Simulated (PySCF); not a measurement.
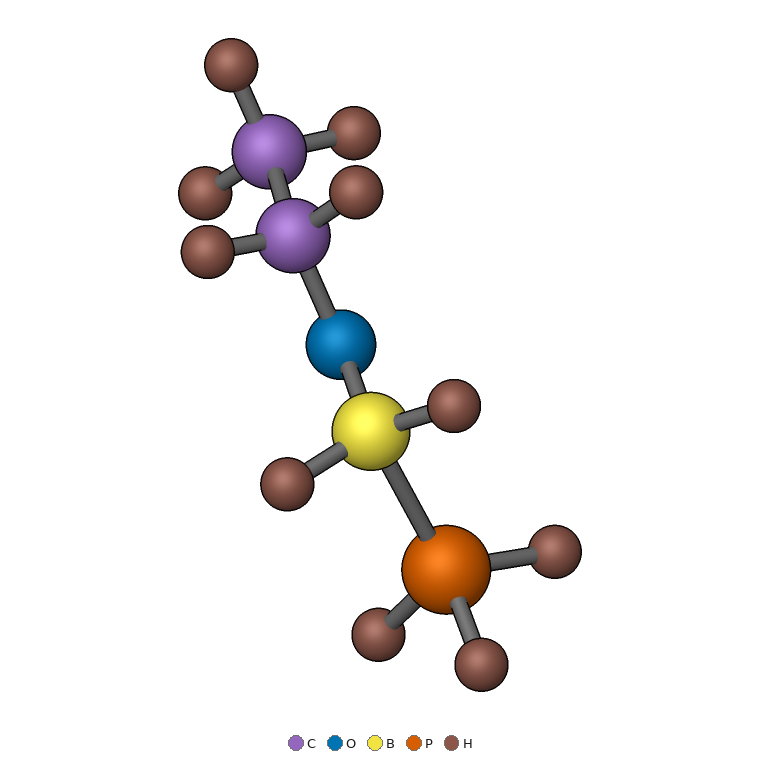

Figure drawn from computed geometries.

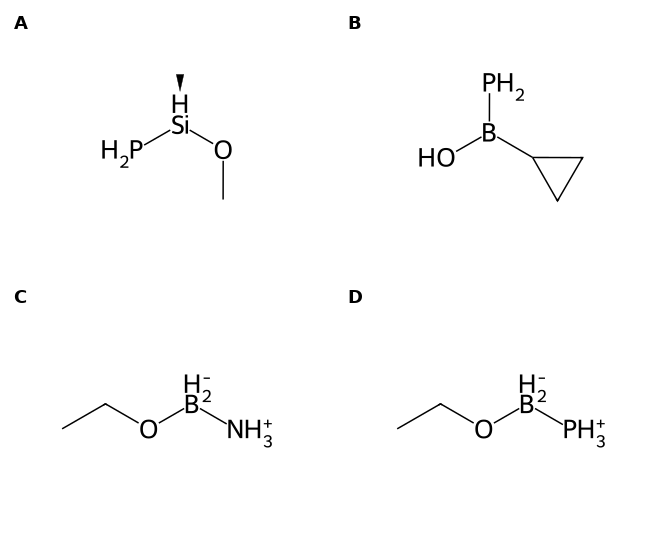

Question: The first picture shows one of the molecules drawn in the second. Which?

Answer: D, `CCO[BH2-][PH3+]`.

Run times: 4 timed runs behind this (inputs of 14 to 15 atoms) took 39 to 81 s of wall time each, on one thread of Arm Neoverse V1 or Arm Neoverse V2. The hosts were shared, so the times are rough.
